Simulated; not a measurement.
# KZn3: a trial structure relaxed, part 2 of 3

Where does KZn3 go from the start given, Cu3Au (L1_2) type (Pm-3m, No. 221)?

DFT PBE, scalar-relativistic, plane waves, PAW.

## 4. Full relaxation (candidate A)

The input, input.yaml:

```yaml
crystal:
  lattice:
    - [4.6103108529, 0.0, 0.0]
    - [0.0, 4.6103108529, 0.0]
    - [0.0, 0.0, 4.6103108529]
  atoms:
    - { symbol: K, position: [0.0, 0.0, 0.0] }
    - { symbol: Zn, position: [0.0, 0.5, 0.5] }
    - { symbol: Zn, position: [0.5, 0.0, 0.5] }
    - { symbol: Zn, position: [0.5, 0.5, 0.0] }
basis:
  ecutwfc: 420
kpoints:
  mp_grid: { grid: [10, 10, 10] }
hamiltonian:
  xc: pbe
scf:
  occupations: { method: gaussian, width: 0.1 }
output:
  forces: true
  stress: true
  eigenvalues: true
relax:
  adjacent_minimum: "off"
  f_tol: 0.01
  max_steps: 80
  cell: { stress_tol: 0.05 }
```

Launch:

```bash
> dft run input.yaml --threads 1 --pin off --max-ram 2560MiB --backend cpu --events-out ev --progress --plain --runs-dir out
```

The program printed, shortened:

```text
Warning: RAYON_NUM_THREADS=1 ignored (pool sized by the plan → 1); use --threads N
[...]
Pseudopotentials: kind: paw
Pseudopotential: K, paw, valence charge 9, recommended cutoff 420 eV (normal), K.paw
Pseudopotential: Zn, paw, valence charge 12, recommended cutoff 420 eV (normal), Zn.paw
Functional definition: PBE
[...]
Crystal: 4 atoms, lattice volume = 97.992 Å³
[...]
  cell:  # Å, volume = 101.4636 Å³
    - [4.664124027111194, -1.925929944387236e-34, -6.419766481290786e-34]
    - [5.1358131850326295e-34, 4.664124027111194, 3.2098832406453934e-35]
    - [-3.851859888774472e-34, -3.2098832406453934e-35, 4.664124027111194]
  atoms:
    - { symbol: K, position: [8.00676102928932e-35, -7.832701006034243e-36, -4.351500559096826e-36] }
    - { symbol: Zn, position: [-7.658640984160868e-35, 0.5, 0.5] }
    - { symbol: Zn, position: [0.5, 3.7422904808208e-35, 0.5] }
    - { symbol: Zn, position: [0.5, 0.5, -1.4795101900944412e-35] }
```

Wall time 19 s (1 thread of Intel Xeon 6975P-C (Granite Rapids), shared host); peak memory 0.48 GiB.

Step by step:

| step | E - E(step 1) (eV/cell) | largest force component (eV/Å) | pressure (GPa) | volume (Å³) |
| --- | --- | --- | --- | --- |
| 1 | 0.0000 | 0.0000 | 0.61 | 97.99 |
| 2 | -0.0041 | 0.0000 | 0.34 | 99.49 |
| 3 | -0.0060 | 0.0000 | 0.04 | 101.46 |
| 4 | -0.0068 | 0.0000 | 0.04 | 101.46 |

Step 1 is the start. Step 4 repeats the geometry before it on a plane-wave basis chosen anew for that cell, so its energy need not be comparable with the rows above.

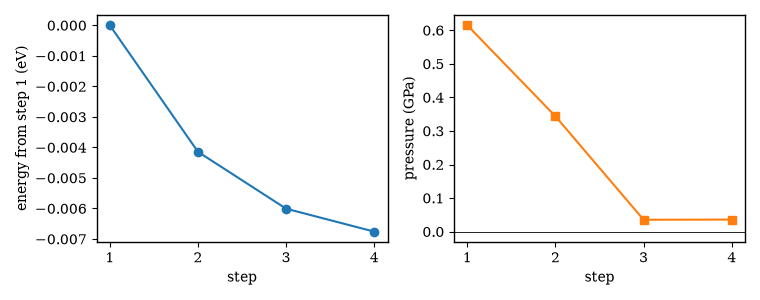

Energy and pressure along the relaxation.

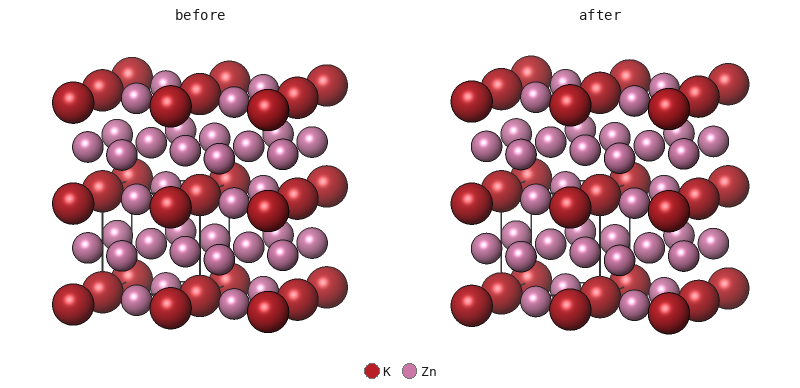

Before and after, at one scale. The change is too small to see at this scale.

|  | before | after | change |
| --- | --- | --- | --- |
| a (Å) | 4.610 | 4.664 | +1.2 % |
| b (Å) | 4.610 | 4.664 | +1.2 % |
| c (Å) | 4.610 | 4.664 | +1.2 % |
| volume (Å³/atom) | 24.50 | 25.37 | +3.5 % |
| shortest distance (Å) | 3.260 | 3.298 | +1.2 % |
| space group (0.01 Å) | Pm-3m | Pm-3m | same |

Forces and stress were held to the start's 48 operations: a distortion of lower symmetry was not tested.

## 5. Changing settings: ecutwfc 500 eV, mixing.algorithm msr1, mixing.beta 0.05

The input, input.yaml:

```yaml
crystal:
  lattice:
    - [4.6641240271, 0.0, 0.0]
    - [0.0, 4.6641240271, 0.0]
    - [0.0, 0.0, 4.6641240271]
  atoms:
    - { symbol: K, position: [0.0, 0.0, 0.0] }
    - { symbol: Zn, position: [0.0, 0.5, 0.5] }
    - { symbol: Zn, position: [0.5, 0.0, 0.5] }
    - { symbol: Zn, position: [0.5, 0.5, 0.0] }
basis:
  ecutwfc: "500 eV"
kpoints:
  mp_grid: { grid: [10, 10, 10] }
hamiltonian:
  xc: pbe
scf:
  occupations: { method: gaussian, width: 0.1 }
  mixing: { algorithm: msr1, beta: 0.05 }
output:
  forces: true
  eigenvalues: true
  stress: true
```

Launch:

```bash
> dft run input.yaml --threads 1 --pin off --max-ram 2560MiB --backend cpu --events-out ev --progress --plain --runs-dir out
```

The program printed, shortened:

```text
Warning: RAYON_NUM_THREADS=1 ignored (pool sized by the plan → 1); use --threads N
[...]
[... 4 set-up lines as earlier in the session ...]
[...]
Crystal: 4 atoms, lattice volume = 101.464 Å³
[...]
  atom   1  K     -0.00000000     0.00000000     0.00000000
  atom   2  Zn     0.00000000     0.00000000    -0.00000000
  atom   3  Zn    -0.00000000    -0.00000000    -0.00000000
  atom   4  Zn     0.00000000     0.00000000     0.00000000
[...]
--- Stress (GPa, compression-positive) ---
        0.036974       0.000000       0.000000
        0.000000       0.036974       0.000000
        0.000000       0.000000       0.036974
  P = ⅓ Tr σ = 0.0370 GPa (0.370 kbar)
--- Band table (eV; the first three rows and the last of 56) ---
[... band rows left out ...]
[...]
```

Run time: 7.2 s. Hardware: 1 thread of Intel Xeon 6975P-C (Granite Rapids), shared host; peak memory 0.5 GiB.

| run | ending | energy change | pressure (GPa) | gap (eV) | force (eV/Å) | cycles | time |
| --- | --- | --- | --- | --- | --- | --- | --- |
| step 4 | converged | 0 | 0.0 | 0.00 | 0.00 | - | 19 s |
| variant | converged | -1.0 meV/atom | 0.0 | 0.00 | 0.00 | 13 | 7.2 s |

Changing the cutoff and mixing moves the energy by -1.0 meV/atom. More plane waves (500 against 420 eV) lower the energy, so the reference carries about that much basis error.

## 6. Stability test: the unmoved cell on a coarse mesh (candidate A)

The input, input.yaml:

```yaml
crystal:
  lattice:
    - [-4.6641240271, 0.0, 0.0]
    - [0.0, 0.0, -4.6641240271]
    - [0.0, -9.3282480542, 0.0]
  atoms:
    - { symbol: K, position: [1.0, 0.0, 0.5] }
    - { symbol: K, position: [1.0, 1.0, 0.0] }
    - { symbol: Zn, position: [0.0, 0.5, 0.75] }
    - { symbol: Zn, position: [0.0, 0.5, 0.25] }
    - { symbol: Zn, position: [0.5, 0.5, 1.0] }
    - { symbol: Zn, position: [0.5, 0.5, 0.5] }
    - { symbol: Zn, position: [0.5, 1.0, 0.75] }
    - { symbol: Zn, position: [0.5, 1.0, 0.25] }
basis:
  ecutwfc: 420
kpoints:
  mp_grid: { grid: [6, 6, 4] }
hamiltonian:
  xc: pbe
scf:
  occupations: { method: gaussian, width: 0.1 }
output:
  forces: true
  stress: true
  eigenvalues: true
```

Launch:

```bash
> dft run input.yaml --threads 1 --pin off --max-ram 2560MiB --backend cpu --events-out ev --progress --plain --runs-dir out
```

The program printed, shortened:

```text
Warning: RAYON_NUM_THREADS=1 ignored (pool sized by the plan → 1); use --threads N
[...]
[... 4 set-up lines as earlier in the session ...]
[...]
Crystal: 8 atoms, lattice volume = 202.927 Å³
[...]
  atom   5  Zn     0.00000000     0.00000000    -0.00000000
  atom   6  Zn     0.00000000     0.00000000    -0.00000000
  atom   7  Zn     0.00000000     0.00000000     0.00000000
  atom   8  Zn     0.00000000     0.00000000     0.00000000
[...]
--- Stress (GPa, compression-positive) ---
        0.061215       0.000000       0.000000
        0.000000      -0.176333       0.000000
        0.000000       0.000000       0.061215
  P = ⅓ Tr σ = -0.0180 GPa (-0.180 kbar)
--- Band table (eV; the first three rows and the last of 30) ---
[...]
```

Run time: 11 s. Hardware: 1 thread of Intel Xeon 6975P-C (Granite Rapids), shared host; peak memory 0.61 GiB.

The cell is 2 times the relaxed one, so that distortions of longer period can show.

(Continued in part 3 of 3.)
